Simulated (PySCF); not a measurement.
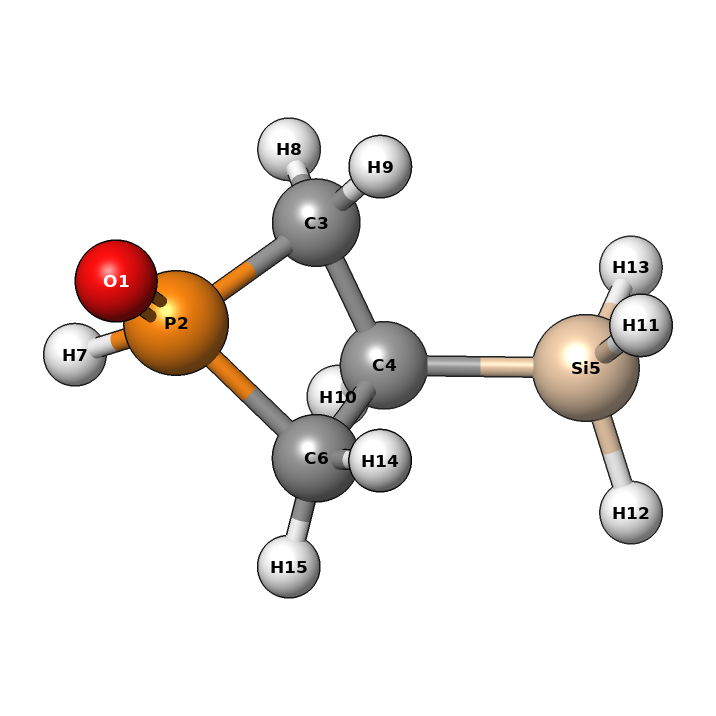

Computed geometry: GFN2-xTB optimisation. No frequency run is at hand to confirm it as a minimum. Method: B3LYP/pcJ-1 indirect spin-spin coupling, non-relativistic, gas phase (PySCF 2.14.0). Isotopes: 13C, 1H, 17O, 31P, 29Si.

Give the spin–spin coupling constants of these pairs, with the number of bonds between them: P2/H7, Si5/H13, C3/Si5, P2/Si5, Si5/H9, Si5/H15.

| pair | bonds apart | J (Hz) |
| --- | --- | --- |
| P2, H7 | 1 | 439.0 |
| Si5, H13 | 1 | −208.6 |
| C3, Si5 | 2 | 0.8 |
| P2, Si5 | 3 | −64.8 |
| Si5, H9 | 3 | −10.6 |
| Si5, H15 | 3 | −0.9 |

The geometry is semi-empirical. Around P, Si such bond lengths and angles can be off by a tenth of an ångström or more and by several degrees, and values that hang on the shape move with them.

Cost: the B3LYP/pcJ-1 indirect spin-spin coupling run behind this (15 atoms in its input) took 1.7 min of wall time on one thread (processor not recorded).
